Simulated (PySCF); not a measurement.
# C$_{3}$H$_{7}$FSeSi: what the fields show

Input

```
{"job": {"kind": "uv", "xc": "CAM-B3LYP", "basis": "def2-SVPD", "nstates": 8, "ntriplets": 3}, "charge": 0, "multiplicity": 1}
F      2.131539    -0.420857     1.413708
C      1.662110     0.341648     0.370388
C      0.608500    -0.423403    -0.403904
C     -0.671092    -0.686027     0.404717
Si    -1.853117     0.511798    -0.489511
Se    -0.046973     0.734716    -1.904440
H      1.247096     1.256927     0.806568
H      2.522531     0.585839    -0.261483
H      1.050467    -1.331258    -0.820230
H     -0.980667    -1.726470     0.313990
H     -0.509657    -0.496628     1.465169
H     -3.010849    -0.097917    -1.133415
H     -2.154277     1.752120     0.220716
```

Run with:

```sh
OMP_NUM_THREADS=1 python probes_run.py task.json out
```

Geometry: GFN2-xTB.

All numbers below come from CAM-B3LYP/def2-SVPD, SCF density, gas phase in PySCF 2.14.0.

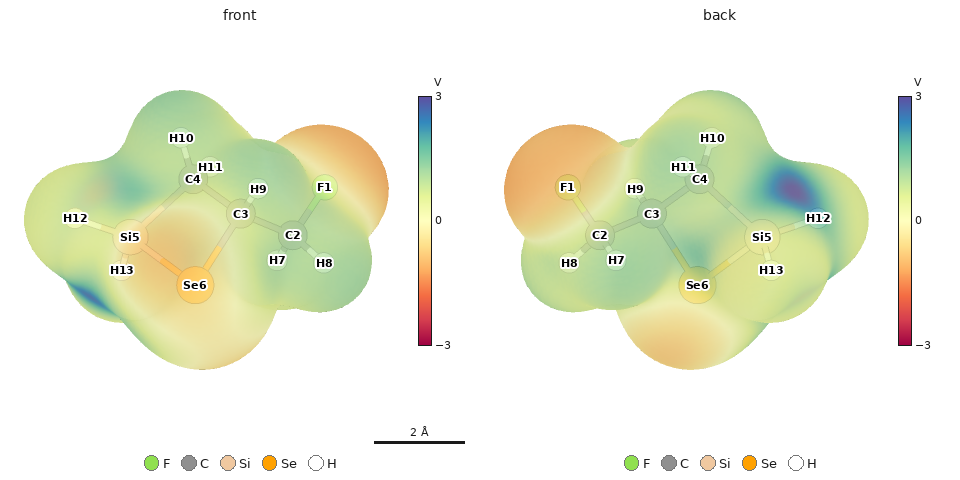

Figure 1. The electrostatic potential painted on the density surface at 0.004 e/bohr³, seen from the front and from behind; red is negative and blue positive.

Q: Where is the surface potential most negative and most positive?

A: The most negative region (about −1.1 V) lies over F1, the most positive (about +2.7 V) over Si5.

Q: What dipole moment does the calculation give?

A: Its dipole moment is 1.57 D.

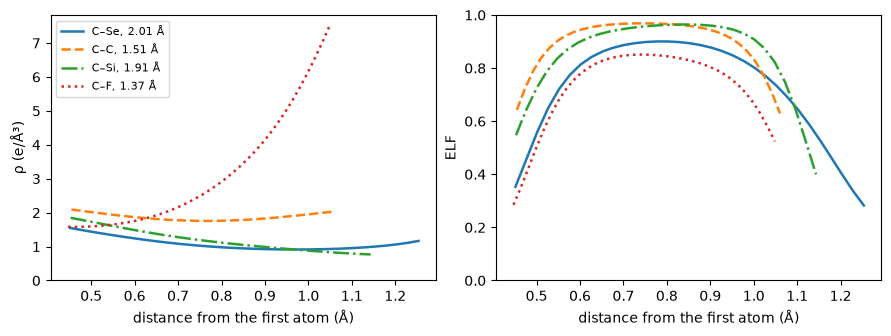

Figure 2. Electron density and electron localisation function along straight lines between neighbouring atoms. The curves leave out the atomic cores.

Q: What can be read from the curves?

A: C–Se (2.01 Å): the density is about 0.92 e/Å³ at the midpoint; the ELF peaks at about 0.90 between the atoms (a shared electron pair).
C–C (1.51 Å): the density is about 1.8 e/Å³ at the midpoint; the ELF peaks at about 0.95 between the atoms: a covalent bond.
C–Si (1.91 Å): the density is about 0.93 e/Å³ at the midpoint; the ELF peaks at about 0.95 between the atoms, as expected for a shared electron pair.
C–F (1.37 Å): the density is about 2.1 e/Å³ at the midpoint, with its minimum of 1.6 e/Å³ about 0.5 Å from C; the ELF peaks at about 0.85 between the atoms (a polar covalent bond).

Cost: the TDDFT CAM-B3LYP/def2-SVPD run behind this (13 atoms in its input) took 49 s on one thread of Arm Neoverse V2, with a peak memory of 0.92 GiB. The host was shared with other jobs, which can slow a run.
